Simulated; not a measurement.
# A LiH/LiF heterostructure: alignment and tunnelling, part 4 of 6

Wanted: offsets, T(E) and decay with thickness for LiH/LiF. The lead is LiH rock salt(111) and the layer set into it LiF rock salt(111), on a common net of side 2.835 Å (+0.0 % and -1.5 % against typed lattice constants near PBE's). Layer spacings come from each crystal relaxed along the normal on that net, and the joins take bond lengths estimated from both crystals. The first steps treat the bulk crystals alone.

PBE DFT, plane waves, PAW files (the session's first sound run).

So far, slowest decay in the lead, at its filling level (Å⁻¹): step 6 (T(E) of the stack, stack LiH 16 / LiF 2, barrier thickness …) 0.254.

### Step 8. Transmission through the layer, stack LiH 16 / LiF 8, barrier thickness 9.19 Å

Level of this step: PBE DFT, plane waves, PAW files; ballistic transmission by layer matching, the first crystal as both leads.

System of this step: LiH (16) / LiF (8). The cell holds 24 atoms: 8 H, 12 Li and 4 F. Its edges and angles: a = 2.835 Å, b = 2.835 Å, c = 27.919 Å, α = 90.0°, β = 90.0°, γ = 120.0°. Regions: 0: LiH, 16 atoms (8 H and 8 Li); 1: LiF, 8 atoms (4 F and 4 Li). The structure's axis is c.

A thicker layer on the same net, with the same lead.

Contents of input.yaml:

```yaml
crystal:
  lattice:
    - [2.835, 0.0, 0.0]
    - [-1.4175, 2.4551820197, 0.0]
    - [0.0, 0.0, 27.9187143068]
  atoms:
    - { symbol: H, position: [0.3333333333, 0.6666666667, 0.0] }
    - { symbol: Li, position: [0.6666666667, 0.3333333333, 0.0414234754] }
    - { symbol: H, position: [0.0, 0.0, 0.0828469509] }
    - { symbol: Li, position: [0.3333333333, 0.6666666667, 0.1242704263] }
    - { symbol: H, position: [0.6666666667, 0.3333333333, 0.1656939017] }
    - { symbol: Li, position: [0.0, 0.0, 0.2071173772] }
    - { symbol: H, position: [0.3333333333, 0.6666666667, 0.2485408526] }
    - { symbol: Li, position: [0.6666666667, 0.3333333333, 0.289964328] }
    - { symbol: H, position: [0.0, 0.0, 0.3313878035] }
    - { symbol: Li, position: [0.3333333333, 0.6666666667, 0.3728112789] }
    - { symbol: H, position: [0.6666666667, 0.3333333333, 0.4142347543] }
    - { symbol: Li, position: [0.0, 0.0, 0.4556582298] }
    - { symbol: H, position: [0.3333333333, 0.6666666667, 0.4970817052] }
    - { symbol: Li, position: [0.6666666667, 0.3333333333, 0.5385051806] }
    - { symbol: H, position: [0.0, 0.0, 0.5799286561] }
    - { symbol: Li, position: [0.3333333333, 0.6666666667, 0.6213521315] }
    - { symbol: F, position: [0.6666666667, 0.3333333333, 0.6707934881] }
    - { symbol: Li, position: [0.0, 0.0, 0.7130790131] }
    - { symbol: F, position: [0.3333333333, 0.6666666667, 0.7553645381] }
    - { symbol: Li, position: [0.6666666667, 0.3333333333, 0.7976500632] }
    - { symbol: F, position: [0.0, 0.0, 0.8399355882] }
    - { symbol: Li, position: [0.3333333333, 0.6666666667, 0.8822211132] }
    - { symbol: F, position: [0.6666666667, 0.3333333333, 0.9245066383] }
    - { symbol: Li, position: [0.0, 0.0, 0.9667921633] }
kpoints:
  mp_grid: { grid: [12, 12, 1] }
scf:
  occupations: { method: fixed }
  max_iter: 120
hamiltonian:
  xc: pbe
output:
  eigenvalues: true
  transmission:
    leads: [[7, 9]]
    kpoints: [[0.0, 0.0], [0.0, 0.5]]
    e_range: [-1.5, 5.0]
    de: 0.08
  write_potential: true
  write_density: true
  volumetric_format: npy
```

Launch:

```bash
dft run input.yaml --threads 4 --pin off --max-ram 10240MiB --backend cpu --events-out ev --progress --plain --runs-dir out
```

Numbers of over 12 decimals in the logs are rounded to 6 here.

Output:

```text
[...]
Crystal: 24 atoms, lattice volume = 194.327 Å³
Basis set: ecut = 420 eV, 3825 PW (Γ)
Bands: 60, of which v1, the nominal top of the filled ones, is band 36 counted from 1 (35 counted from 0)
Symmetry: 6 space group operations
[...]
k-points: 19 of 144 (time reversal used)
[...]
k-point 18: bands = [... 32 lower, 0.6569, 0.7005, 0.7271, 0.8225, 6.7053, 6.7462, 6.7857, 6.8543, ... 20 higher]
--- Transmission ---
  basis      : 61 plane waves across, 35 finite elements along
  points     : 2, as listed
[...]
channels       : 0.000000e0 a spin
[...]
slowest decay  : 0.2561 /Å at (0.0000, 0.5000)
  junction   : crystal 0 to crystal 0, 10.16 to 35.77 Å
    transmission   : 0.000000e0 a spin
[...]
[key lines of the parts left out:]
SCF converged after 7 iterations
Free energy (F): -5835.535914 eV
Fermi energy:    1.591881 eV
```

Elapsed: 2.7 s, on 4 threads of AMD EPYC 9R45, shared host; peak memory 0.66 GiB; 10 s of CPU time.

At the listed wavevectors the lead's channels close after +0.10 eV and open again at +3.14 eV (grid energies). At +3.34 eV, 0.2 eV over the upper of these grid energies, the mean transmission is 2.3e-6, and at -0.10 eV it is 5.7e-6. In the worse lead the potential repeats within 44 meV, which the program flags as too much for a lead, so a field runs through the lead, as a polar stacking gives, or the lead is short.

### Step 9. Transmission through the layer, stack LiH 16 / LiF 10, barrier thickness 11.55 Å

System of this step: LiH (16) / LiF (10). The cell holds 26 atoms: 8 H, 13 Li and 5 F. Cell: a = 2.835 Å, b = 2.835 Å, c = 30.324 Å, α = 87.3°, β = 92.7°, γ = 120.0°. Regions: 0: LiH, 16 atoms (8 H and 8 Li); 1: LiF, 10 atoms (5 F and 5 Li). The structure's axis is c.

A thicker layer on the same net, with the same lead.

Contents of input.yaml:

```yaml
crystal:
  lattice:
    - [2.835, 0.0, 0.0]
    - [-1.4175, 2.4551820197, 0.0]
    - [-1.4175, 0.8183940066, 30.2798292921]
  atoms:
    - { symbol: H, position: [0.3333333333, 0.6666666667, 0.0] }
    - { symbol: Li, position: [0.679397806, 0.320602194, 0.038193418] }
    - { symbol: H, position: [0.0254622786, -0.0254622786, 0.0763868359] }
    - { symbol: Li, position: [0.3715267513, 0.6284732487, 0.1145802539] }
    - { symbol: H, position: [0.717591224, 0.282408776, 0.1527736719] }
    - { symbol: Li, position: [0.0636556966, -0.0636556966, 0.1909670898] }
    - { symbol: H, position: [0.4097201693, 0.5902798307, 0.2291605078] }
    - { symbol: Li, position: [0.7557846419, 0.2442153581, 0.2673539258] }
    - { symbol: H, position: [0.1018491146, -0.1018491146, 0.3055473438] }
    - { symbol: Li, position: [0.4479135872, 0.5520864128, 0.3437407617] }
    - { symbol: H, position: [0.7939780599, 0.2060219401, 0.3819341797] }
    - { symbol: Li, position: [0.1400425326, -0.1400425326, 0.4201275977] }
    - { symbol: H, position: [0.4861070052, 0.5138929948, 0.4583210156] }
    - { symbol: Li, position: [0.8321714779, 0.1678285221, 0.4965144336] }
    - { symbol: H, position: [0.1782359505, -0.1782359505, 0.5347078516] }
    - { symbol: Li, position: [0.5243004232, 0.4756995768, 0.5729012695] }
    - { symbol: F, position: [0.8728291208, 0.1271708792, 0.6184873624] }
    - { symbol: Li, position: [0.2191585368, -0.2191585368, 0.6574756104] }
    - { symbol: F, position: [0.5654879528, 0.4345120472, 0.6964638583] }
    - { symbol: Li, position: [0.9118173688, 0.0881826312, 0.7354521063] }
    - { symbol: F, position: [0.2581467847, -0.2581467847, 0.7744403542] }
    - { symbol: Li, position: [0.6044762007, 0.3955237993, 0.8134286022] }
    - { symbol: F, position: [0.9508056167, 0.0491943833, 0.8524168502] }
    - { symbol: Li, position: [0.2971350327, -0.2971350327, 0.8914050981] }
    - { symbol: F, position: [0.6434644487, 0.3565355513, 0.9303933461] }
    - { symbol: Li, position: [0.9897938647, 0.0102061353, 0.969381594] }
kpoints:
  mp_grid: { grid: [12, 12, 1] }
scf:
  occupations: { method: fixed }
  max_iter: 120
hamiltonian:
  xc: pbe
output:
  eigenvalues: true
  dos: { projected: true, e_range: [-5, 7], de: 0.05 }
  transmission:
    leads: [[7, 9]]
    kpoints: [[0.0, 0.0], [0.0, 0.5]]
    e_range: [-1.5, 5.0]
    de: 0.08
  write_potential: true
  write_density: true
  volumetric_format: npy
checkpoint:
  write: b10.run
  compress: false
  write_wavefunctions: false
```

Output:

```text
[...]
Crystal: 26 atoms, lattice volume = 210.761 Å³
Basis set: ecut = 420 eV, 4151 PW (Γ)
Bands: 67, of which v1, the nominal top of the filled ones, is band 41 counted from 1 (40 counted from 0)
Symmetry: 2 space group operations
k-points: 43 of 144 (time reversal used)
[...]
k-point 42: bands = [... 37 lower, 0.4347, 0.8905, 1.3496, 1.7345, 5.0513, 5.6095, 6.3319, 6.7936, ... 22 higher]
--- Transmission ---
  basis      : 61 plane waves across, 38 finite elements along
  points     : 2, as listed
[...]
channels       : 0.000000e0 a spin
[...]
slowest decay  : 0.2561 /Å at (0.0000, 0.5000)
  junction   : crystal 0 to crystal 0, 10.16 to 38.13 Å
    transmission   : 0.000000e0 a spin
[...]
[key lines of the parts left out:]
SCF converged after 7 iterations
Free energy (F): -6851.702724 eV
Fermi energy:    1.734676 eV
```

The job ended after 7.4 s (4 threads; peak memory 0.94 GiB; 26 s of CPU time).

At the listed wavevectors the lead's channels close after +0.10 eV and open again at +3.14 eV (grid energies). At +3.34 eV, 0.2 eV over the upper of these grid energies, the mean transmission is 9.0e-8, and at -0.10 eV it is 2.9e-7. In the worse lead the potential repeats within 39 meV, which the program flags as too much for a lead, so a field runs through the lead, as a polar stacking gives, or the lead is short.

### Step 10. Side by side

Times are for 4 threads of AMD EPYC 9R45, shared host. The runs compared:

| no. | barrier thickness (Å) | potential step in the lower lead (meV) | time | memory (GiB) |
| --- | --- | --- | --- | --- |
| 1 | 2.11 | 68.6 | 1.7 s | 0.50 |
| 2 | 6.83 | 50 | 4.2 s | 0.72 |
| 3 | 9.19 | 43.7 | 2.7 s | 0.66 |
| 4 | 11.55 | 38.8 | 7.4 s | 0.94 |

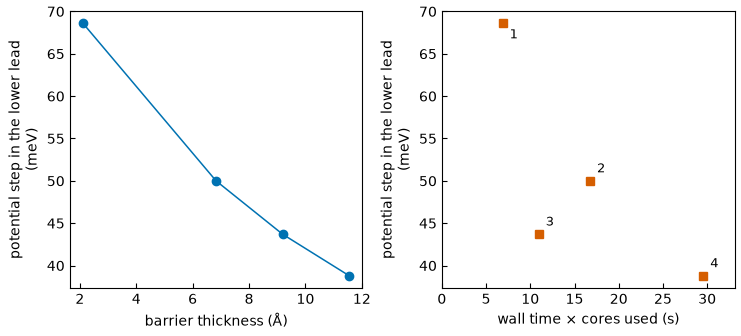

The series as plots; the last panel sets the first result against cost, with the runs numbered as in the table.

The runs together. Transmission, mean over the listed wavevectors against energy, zero at the highest filled level on the SCF mesh:

| energy (eV) | 2.11 | 6.83 | 9.19 | 11.55 |
| --- | --- | --- | --- | --- |
| -1.500 | 0.108 | 8.9e-4 | 8.0e-5 | 7.4e-6 |
| -1.020 | 0.113 | 5.8e-4 | 4.0e-5 | 2.7e-6 |
| -0.940 | 0.114 | 5.5e-4 | 3.6e-5 | 2.4e-6 |
| -0.460 | 0.0790 | 2.7e-4 | 1.5e-5 | 8.4e-7 |
| 0.020 | 0.0291 | 7.4e-5 | 3.6e-6 | 1.7e-7 |
| 0.500 | 0 | 0 | 0 | 0 |
| 0.980 | 0 | 0 | 0 | 0 |
| 1.460 | 0 | 0 | 0 | 0 |
| 2.020 | 0 | 0 | 0 | 0 |
| 2.500 | 0 | 0 | 0 | 0 |
| 2.980 | 0 | 0 | 0 | 0 |
| 3.460 | 0.0451 | 7.9e-5 | 3.2e-6 | 1.3e-7 |
| 4.020 | 0.0856 | 1.7e-4 | 7.2e-6 | 3.2e-7 |
| 4.500 | 0.104 | 2.3e-4 | 1.0e-5 | 5.1e-7 |

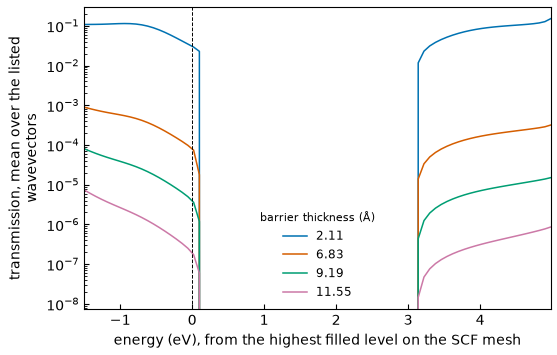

Transmission, mean over the listed wavevectors against energy.

### Step 11. Band offsets

This step: Band offsets by the line-up of averaged potentials, PBE DFT, plane waves, PAW files.

The middles of both crystals in the thickest stack are taken as bulk-like. The averaged potential there ties each bulk run's band edges to one scale.

Contents of align.yaml:

```yaml
offset:
  left: { bulk: { run: LiH.run }, window: [6.473, 11.099], period: 2.313 }
  right: { bulk: { run: LiF.run }, window: [21.988, 25.839], period: 2.3611 }
  interface: { run: b10.run, axis: 3 }
```

Launch:

```bash
dft align-bands align.yaml -- --threads 4 --pin off
```

Output:

```text
valence offset -2.623 eV, conduction offset +3.390 eV (right less left)
  left: levels by pbe on the potential of pbe; from 6.47 to 11.10 Å its average varies by 0.0774 eV and climbs by -0.0774; the bulk's density to 0.00 %
  right: levels by pbe on the potential of pbe; from 21.99 to 25.84 Å its average varies by 0.1359 eV and climbs by -0.1359; the bulk's density to 0.00 %
  line-up -1.4426 eV
  of the cell's run: the potential's macroscopic average varies by 0.0774 eV from 6.473 to 11.099 Å, more than 0.03 eV: the crystal is too thin there to have an interior, or the window reaches out of it, or the period is not the layers'; the potential's macroscopic average varies by 0.1359 eV from 21.988 to 25.839 Å, more than 0.03 eV: the crystal is too thin there to have an interior, or the window reaches out of it, or the period is not the layers'
```

The job ended after 0.07 s (4 threads).

Numbers from this step:

| Quantity | Value |
| --- | --- |
| valence-band offset | -2.623 eV |
| conduction-band offset | 3.390 eV |
| line-up of the mean potentials | -1.443 eV |
| climb of the potential across the left window | -0.07739 eV |
| climb of the potential across the right window | -0.1359 eV |

The valence offset is -2.62 eV. The program warns that the averaged potential varies by up to 0.14 eV inside a window, over its limit of 0.03 eV, so these middles are not quite bulk-like. By hand: the valence edge lies +0.444 eV from the mean potential in the first crystal and -0.737 eV in the second, and the means differ by -1.443 eV across the join, so the offset is (-0.737) − (+0.444) + (-1.443) = -2.623 eV.

### Step 12. The alignment as a diagram

This step: Band alignment, PBE DFT, plane waves, PAW files.

No new run: the edges on one scale.

Band alignment, in eV, zero at the valence edge of the left side:

|  | conduction bottom | valence top |
| --- | --- | --- |
| LiH (PBE) | 2.99 | 0.00 |
| LiF (PBE) | 6.38 | -2.62 |

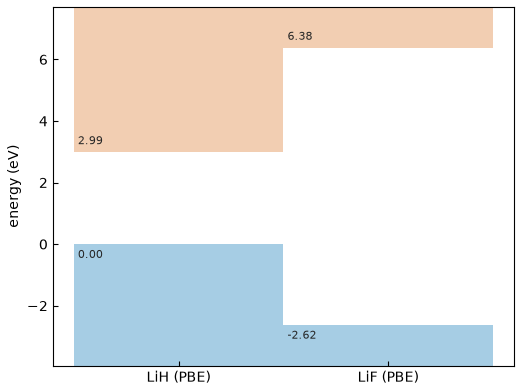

Band alignment. Shaded: valence and conduction bands.

(Continued in part 5 of 6.)

[Logs are printed without paths, hosts, clocks, repeated set-up lines and the standing remarks that a program may print on its own settings, such as how far it seeks lower states.]

[Hosts, paths, dates, database ids (printed as entryN), source tags and the programs' standing remarks are cut or masked in the printed files.]
